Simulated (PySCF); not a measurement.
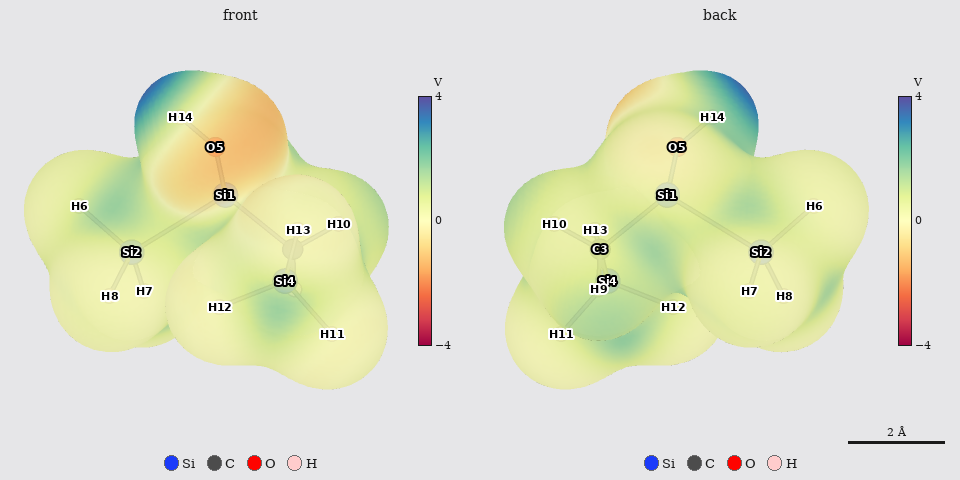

Figure. CH₉OSi₃ (SMILES O[Si]([SiH3])C[SiH3]) (doublet). The molecular electrostatic potential painted on the density surface at 0.004 e/bohr³, seen from the front and from behind; red is negative and blue positive.

Geometry: PBE0-D3(BJ)/def2-SVP.

The calculation used UKS B3LYP, IGLO-III on C O Si, pcH-1 on H, non-relativistic, mean-field spin-orbit, GIAO in PySCF 2.14.0, density-fitted response routines.

Input

```
{"job": {"kind": "epr"}, "charge": 0, "multiplicity": 2}
Si     0.513907     1.176914     0.244407
Si     1.455213     0.459151    -1.794759
C      0.221687    -0.252282     1.426435
Si    -1.295945    -1.288776     0.985005
O     -1.007987     1.858743     0.023075
H      1.573310     1.631355    -2.719065
H      2.830986    -0.062557    -1.518189
H      0.673820    -0.607702    -2.501509
H      1.120641    -0.892320     1.428784
H      0.096010     0.127688     2.455076
H     -1.301176    -2.558616     1.778551
H     -1.269972    -1.647181    -0.466419
H     -2.551156    -0.541061     1.281924
H     -1.065703     2.582040    -0.608981
```

Launched as:

```sh
OMP_NUM_THREADS=1 python cluster_run.py task.json out
```

**Which sites attract a positive test charge, and which a negative one?**

A positive charge is drawn to the negative regions and a negative charge to the positive ones. The most negative region (about −1.3 V) lies over O5, the most positive (about +3.3 V) over H14. O5 is a likely acceptor of a hydrogen bond.

The PySCF run behind this (14 atoms in its input) took 90 s on one thread of Arm Neoverse V2, with a peak memory of 0.98 GiB. The host was shared with other jobs.
